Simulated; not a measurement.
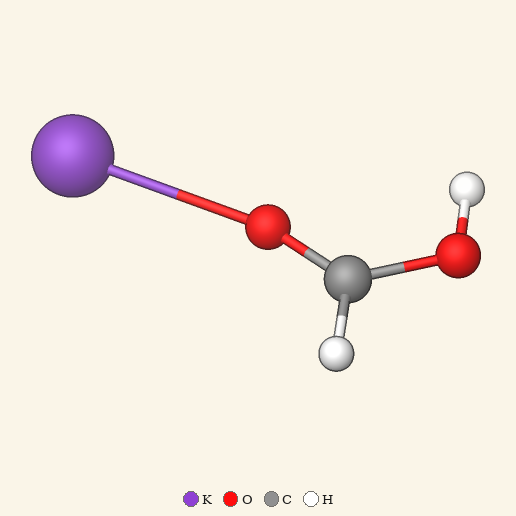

The picture shows a molecular structure as a ball-and-stick model.

State: charge +1, singlet. The geometry was computed by an optimisation with PBE-D4/def2-SVP. No frequency run is at hand to confirm it as a minimum.

What is the molecular formula?

Answer. CH₂KO₂⁺, 6 atoms: 1 carbon, 2 hydrogen, 1 potassium and 2 oxygen.

How many bonds of each kind are drawn?

Answer. 2 C–O, 1 K–O, 1 O–H, 1 C–H. Sticks follow a distance rule.

Time and hardware: the calculation behind this (6 atoms in its input) took 15 s (wall time) on 2 threads (processor not recorded). The program was a development build.
